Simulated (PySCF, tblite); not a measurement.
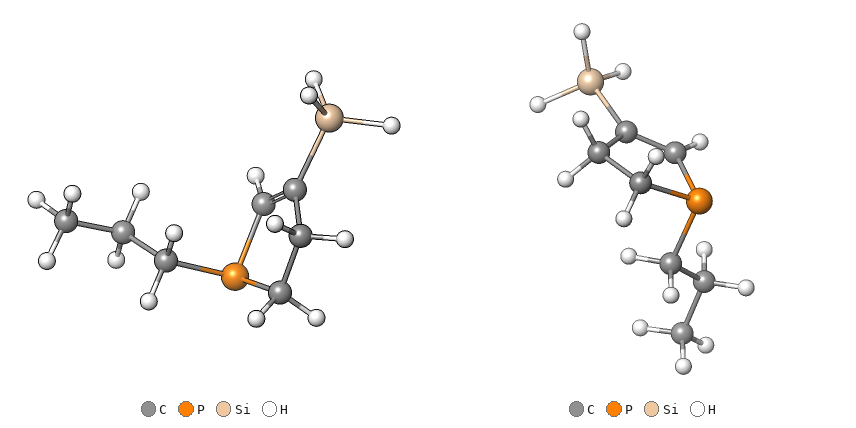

Both panels show the same species.

Computed geometry: GFN2-xTB optimisation. A GFN2-xTB frequency run at this geometry shows a minimum.

What is the molecular formula?

C7H15PSi, 24 atoms: 7 carbon, 15 hydrogen, 1 phosphorus and 1 silicon.

Describe its rings.

Independent rings (smallest set): 1 of 5 members.

The parts below concern this one geometry. Atoms keep their numbers from picture to picture.

Geometry

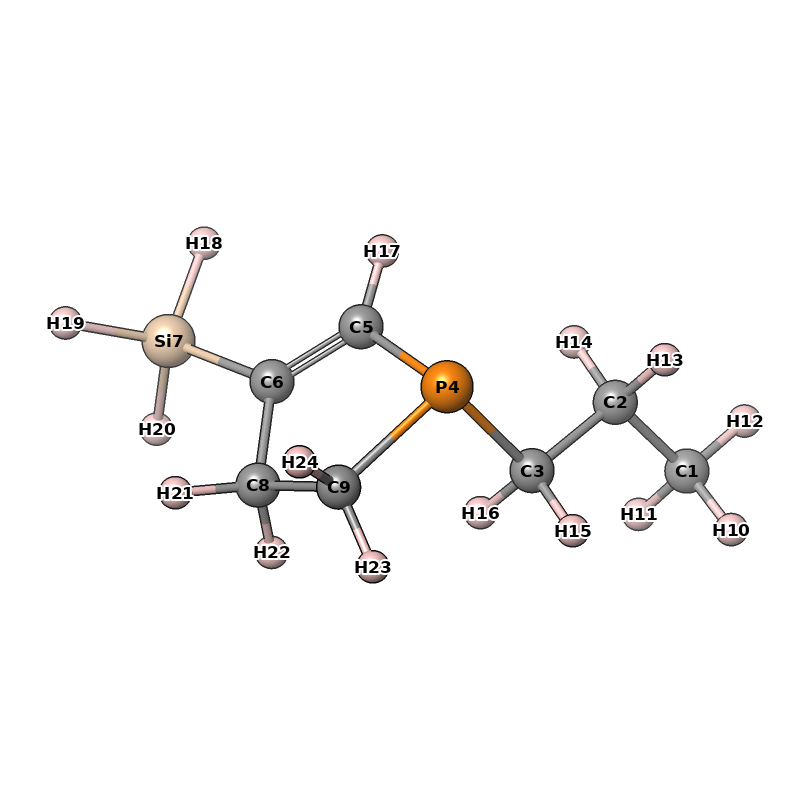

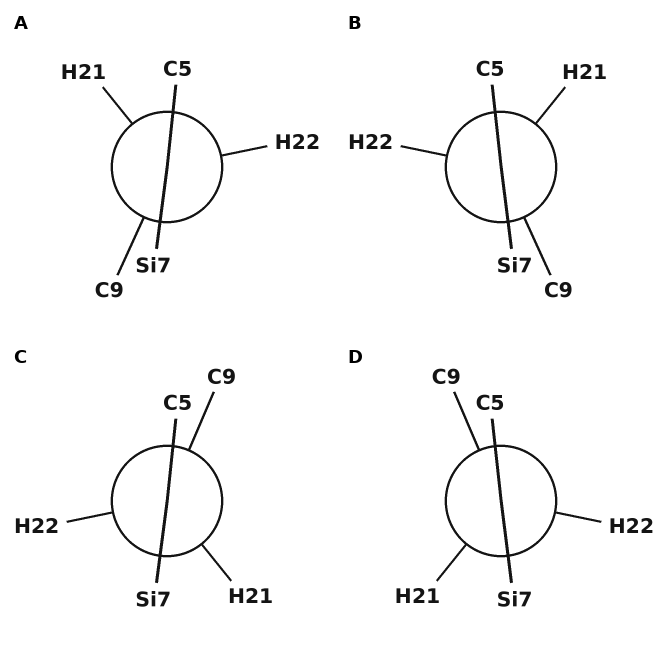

Distant atoms are faded towards the background colour. Bonds that would overlap in a projection are set slightly apart. A GFN2-xTB frequency run at this geometry shows a minimum.

Which Newman projection shows the view along C6–C8, with C6 in front?

C. The torsion angle Si7–C6–C8–C9 is −168°, antiperiplanar (anti).

Dipole moment

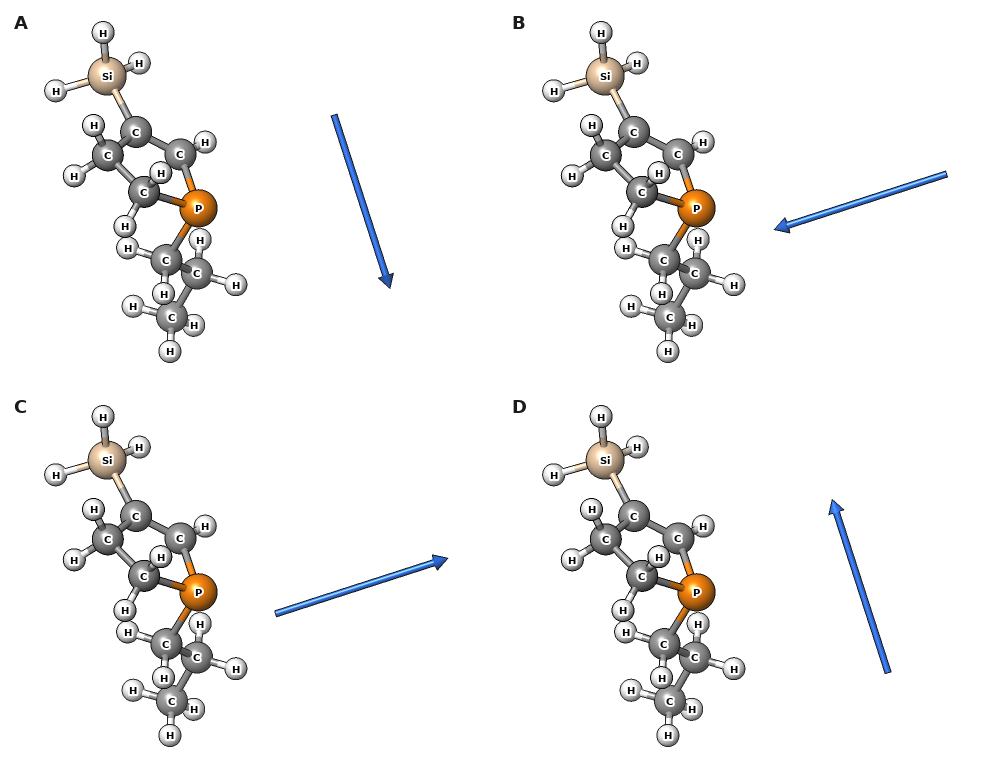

The same molecule four times, each with an arrow. A GFN2-xTB frequency run at this geometry shows a minimum. Level of theory: PBE0/pcSseg-1, gas phase (PySCF 2.14.0).

Which arrow points along the dipole moment, from the negative to the positive end?

B. The dipole moment is 1.28 D.

Bond orders

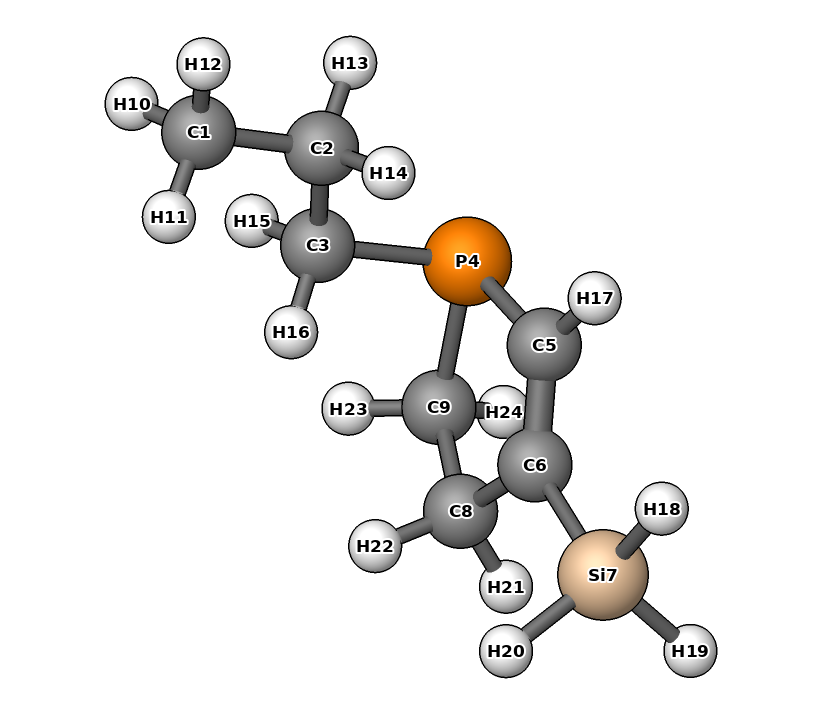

The thickness of each stick grows with its Mayer bond order. A GFN2-xTB frequency run at this geometry shows a minimum. Level of theory: PBE0/pcSseg-1 (PySCF 2.14.0).

List the Mayer bond orders of C1–C2, C2–C3, C3–P4, P4–C5, P4–C9, C5–C6, C6–Si7, C6–C8, C8–C9 (bonds between heavy atoms, one of each equivalent set).

```
  bond  Mayer order  length (Å)
 C1–C2         1.06       1.524
 C2–C3         1.02       1.524
 C3–P4         0.94       1.874
 P4–C5         0.95       1.823
 P4–C9         0.97       1.869
 C5–C6         1.84       1.332
C6–Si7         0.88       1.881
 C6–C8         1.01       1.503
 C8–C9         1.01       1.533
```

NMR shielding

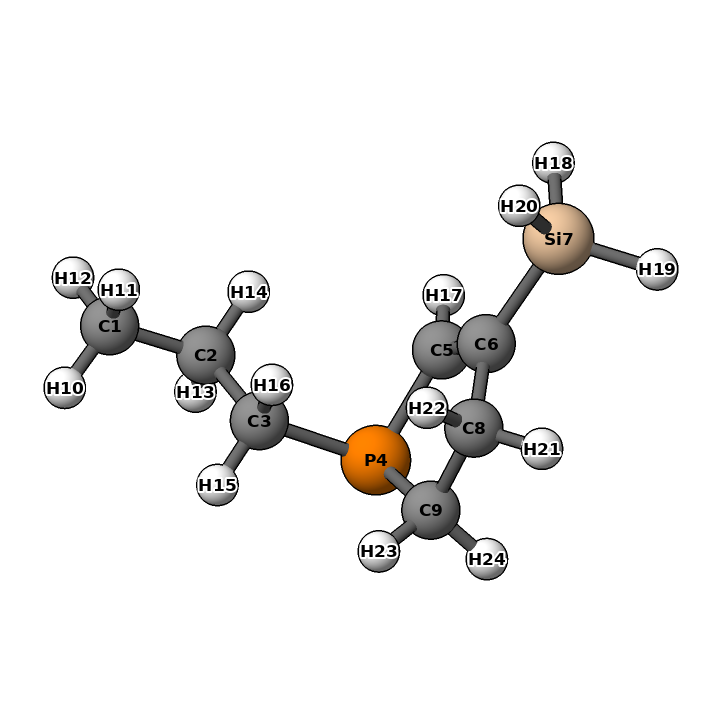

A GFN2-xTB frequency run at this geometry shows a minimum. Method: GIAO PBE0/pcSseg-1 NMR shielding, non-relativistic, gas phase (PySCF 2.14.0). Principal shieldings σ11 ≤ σ22 ≤ σ33, span Ω = σ33 − σ11, skew κ = 3(σiso − σ22)/Ω.

Give the shielding tensors of the Si atoms.

| atom | σ11 | σ22 | σ33 | σiso | Ω | κ |
| --- | --- | --- | --- | --- | --- | --- |
| Si7 | 385.9 | 426.8 | 468.7 | 427.1 | 82.8 | 0.01 |

Shieldings and span in ppm.

Ring current

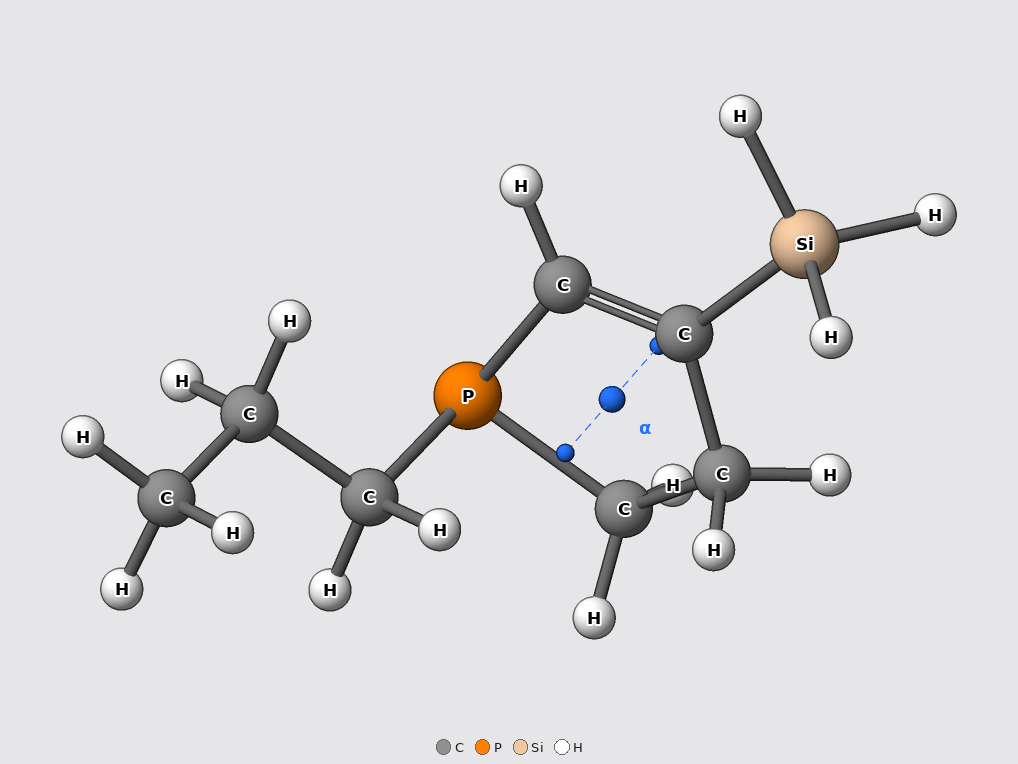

The small points mark where nucleus-independent chemical shifts (NICS) were computed: at the centre of each lettered ring and 1 Å above and below it. A GFN2-xTB frequency run at this geometry shows a minimum. Level of theory: GIAO PBE0/pcSseg-1 NMR shielding, non-relativistic, gas phase (PySCF 2.14.0).

Give NICS(0), NICS(1) and the out-of-plane component NICS(1)zz for each ring (means of the two sides).

```csv
ring,members,NICS(0),NICS(1),NICS(1)zz
α,C4P,−2.3,−3.4,−4.5
```

Values in ppm.

What do the values say about the ring currents?

Ring α: weak, as in a non-aromatic ring. NICS is one index among several.

The geometry is semi-empirical. Around P, Si such bond lengths and angles can be off by a tenth of an ångström or more and by several degrees, and values that hang on the shape move with them.

One of the runs behind this, the PBE0/pcSseg-1 NMR shielding run (24 atoms in its input), needed 60 s of wall time on one thread (processor not recorded).
